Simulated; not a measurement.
# Ca on the Ti(0001) surface

Ca atoms on one face of a Ti(0001) slab of four planes, one for every four atoms of the outermost plane. The atoms were relaxed with PBE. Deeper planes are drawn paler.

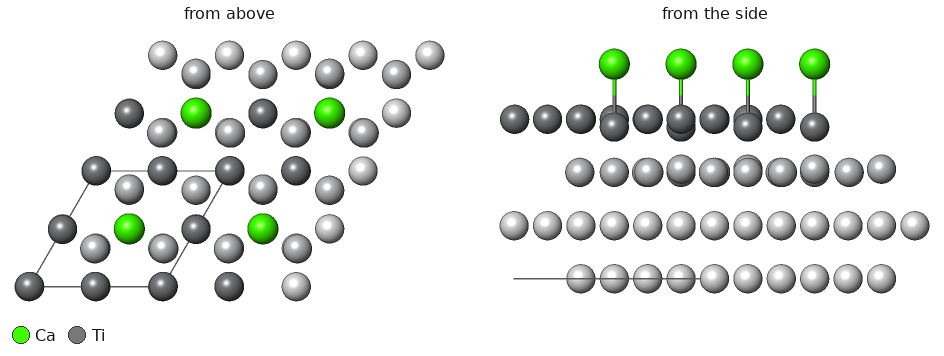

Each Ca sits on top of one atom, 2.52 Å above the outermost plane of Ti, with Ca–Ti distances of 2.78 Å. Whether another site would be lower in energy isn't told by this run.

Cost of the run (relaxation of atoms and DOS, PBE, CaTi16, 17 atoms, k-mesh 6×6×1, cutoff 420 eV): 1.8 min of wall time on 8 threads of Intel Xeon Platinum 8223CL at 3.00GHz (Skylake/Cascade Lake), shared host.
